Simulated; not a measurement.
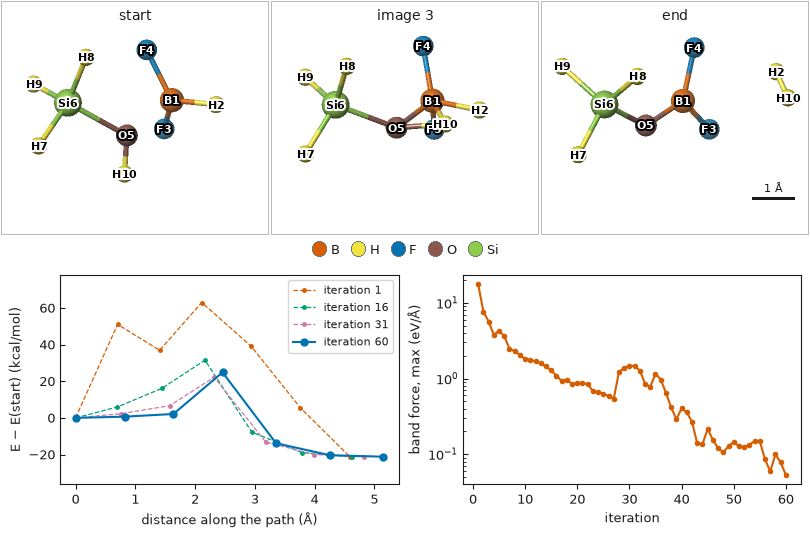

NEB run on BSiH₅OF₂. Images are numbered from 0 (start) to 6 (end). The plot follows the band through its iterations. Style: ball-and-stick. Shown at a tilt.

Level of theory: RKS B3LYP/def2-SVP. Set-up: 5 movable images; climbing image; force threshold 0.05 eV/Å; iteration limit 60; optimiser FIRE; starting path through a guess of the saddle point.

Did the band converge, and can the barrier be trusted?

Answer. The result isn't final. The band hadn't converged when the run stopped after 60 iterations. The largest component of the band force went from 18 to 0.053 eV/Å. The barrier read from it is provisional, though the highest image hardly moved in the last two iterations. The first iteration put the highest image at 63.0 kcal/mol. The highest point, image 3, lies 24.8 kcal/mol above the start and 46.0 kcal/mol above the end; the end is at −21.2 kcal/mol relative to the start.

Cost: 11 min on 2 threads of Arm Neoverse V1, with other jobs on the host, peak memory 0.22 GiB.
